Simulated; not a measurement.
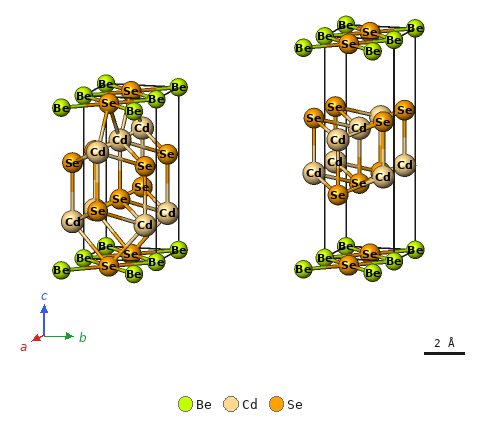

Two geometries of crystalline BeCd2Se3 (a generated structure, set up in P-4m2) (coarse preliminary run), drawn at one scale. One is the start of a relaxation, the other its converged end. A ball-and-stick model of the cell of the calculation, repeated 2 × 1 × 1 with one cell outlined, seen slightly off an axis.

The calculation used DFT PBE, scalar-relativistic, plane waves, PAW. Set-up: plane-wave cutoff 420 eV; k-point mesh 4 × 4 × 2; occupations gaussian; smearing width 0.1 eV; no spin polarisation; cell and atoms relaxed; force threshold 0.04 eV/Å; at most 70 steps.

Which one is relaxed?

The right one is the relaxed one. The largest moves relative to the cell, 1.66 Å, are those of Cd atoms. By element the largest moves are Cd 1.66 Å, Se 0.36 Å. Be stays in place. The volume changes by +23.9 %, with a = b 3.887 → 3.709 Å (−4.6 %), c 8.447 → 11.494 Å (+36.1 %). Some distances before and after: Cd–Se 2.949 → 5.036 Å, Cd–Se 3.061 → 2.864 Å, Cd–Se 2.908 → 2.723 Å, Be–Se 2.749 → 2.622 Å. Near contacts open: Cd–Se (2.95 → 5.04 Å). Bond angles that change, for instance: Se–Cd–Se 71.0° → 105.6°, Cd–Se–Cd 109.0° → 74.4°, Se–Cd–Se 141.9° → 148.7°. The space group stays P-4m2 (No. 115). The energy falls by 1.257 eV per cell of the calculation in 15 accepted moves (17 points after the start). Largest force component: 0.79 eV/Å at the start, 0.011 eV/Å at the end. Pressure: −1.23 GPa at the start and 0.05 GPa at the end. At 2 points the geometry stayed and the basis and grid were re-selected for the new cell (energy shift of 49.0 meV per cell of the calculation at most each time).

Limits of the set-up: the k-point mesh may be coarse for a cell with partly filled bands.

Run time: the PBE cell relaxation behind this (6 atoms in its input) took 80 s of wall time on one thread of Intel Xeon 6975P-C (Granite Rapids), with a peak memory of 0.44 GiB. Command: `dft run input.yaml --threads 1 --pin off --max-ram 2560MiB --backend cpu --events-out ev --progress --plain --runs-dir out`. The host was shared with other jobs. The program was a development build.
